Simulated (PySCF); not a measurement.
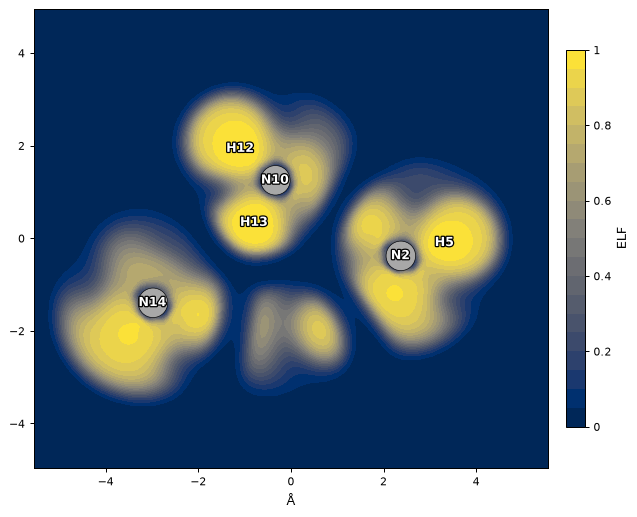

Figure 1: ClH12N4 (SMILES [Cl-].N.N.N.N) (charge −1). ELF on the plane of atoms H12, N10 and H13. Grey discs cover the atomic cores.

Geometry: PBE0-D3(BJ)/def2-SVPD.

Computed with wB97M-D3(BJ)/def2-SVPD, SCF density, gas phase in PySCF 2.14.0.

```xyz
17

Cl   -4.3520    1.4788   -2.1522
N    -1.5682    2.4489   -0.4126
H    -1.0318    2.4461   -1.2812
H    -2.4759    2.0535   -0.6880
H    -1.1317    1.7682    0.2023
N    -3.4276    4.6748   -1.6463
H    -4.1197    5.2087   -1.1282
H    -2.7189    4.3833   -0.9705
H    -3.8863    3.7913   -1.9113
N    -1.5297    2.6967   -3.5650
H    -2.3367    2.1400   -3.2503
H    -1.4804    2.5790   -4.5731
H    -1.8218    3.6602   -3.4085
N    -2.6264    6.2150   -4.2029
H    -3.0805    5.6627   -4.9264
H    -2.8724    5.7574   -3.3100
H    -1.6276    6.0743   -4.3331
```

Q: Interpret the plot.

A:
- Atoms in the plane: N and H.
- N–H (1.02 Å): the ELF climbs to about 1 towards the hydrogen, as it does in any bond to H: an ordinary covalent bond to hydrogen.
- The ELF also peaks beside N14 and N2, away from the bonds: lone-pair regions.

Run time: the PySCF run behind this (17 atoms in its input) took 95 s of wall time on one thread of Arm Neoverse V1, with a peak memory of 1.1 GiB. The host was shared, so the time is rough.
